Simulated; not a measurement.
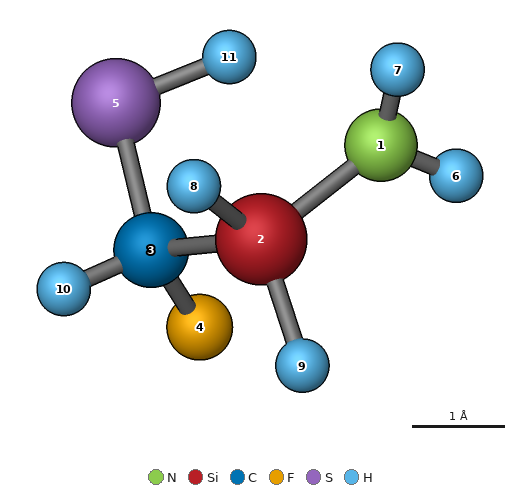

*The structure as given in the input (ball-and-stick view, seen at a tilt; atoms are numbered from 1 in the order of the input).*

**Run report: CH₆FNSSi (charge +1), single-point calculation**

- system: CH₆FNSSi, charge +1, multiplicity 3
- method: UKS SPW92/x2c-TZVPPall

The geometry comes from this level: PBE0-D4/def2-TZVP.

The input
```yaml
crystal:
  periodic: [false, false, false]
  atoms:
    - {symbol: N, position_ang: [0.248925, 1.410973, 0.740389]}
    - {symbol: Si, position_ang: [-0.849920, 0.190936, 0.249423]}
    - {symbol: C, position_ang: [0.079445, -1.305635, -0.467693]}
    - {symbol: F, position_ang: [0.625046, -2.058977, 0.574792]}
    - {symbol: S, position_ang: [1.320544, -0.795551, -1.645487]}
    - {symbol: H, position_ang: [0.667675, 1.414583, 1.654877]}
    - {symbol: H, position_ang: [0.222503, 2.329452, 0.333115]}
    - {symbol: H, position_ang: [-1.711439, 0.743002, -0.824950]}
    - {symbol: H, position_ang: [-1.660256, -0.315302, 1.388797]}
    - {symbol: H, position_ang: [-0.596961, -1.965228, -1.021607]}
    - {symbol: H, position_ang: [1.719839, 0.294746, -0.961255]}
basis:
  gaussian: {orbitals: x2c-TZVPPall}
total_charge: 1
magnetization: {spin_polarized: true, initial_magnetization: 2}
hamiltonian: {xc: {name: SPW92}}
accuracy: high
output: {forces: true}
```

Machine: 4 threads of Intel Xeon, 15 GiB of memory available, shared host.

Run as:
```bash
dft run in.yaml --threads 4 --pin off --events-out ev --progress --plain --max-ram 10444MiB
```

Output
```
Error: a molecule whose nuclei and cores have a total charge of 58 cannot have a net charge of 1 together with 2 unpaired electrons
```

Outcome

| quantity | value |
| --- | --- |
| outcome | refused by the program |

This input holds a deliberate fault: the charge and multiplicity don't fit the number of electrons. The program refused the input: “a molecule whose nuclei and cores have a total charge of 58 cannot have a net charge of 1 together with 2 unpaired electrons”

The run behind this (11 atoms in its input) lasted 0.05 s of wall time on 4 threads of Intel Xeon 6975P-C. The machine was shared, and the program was a development build.
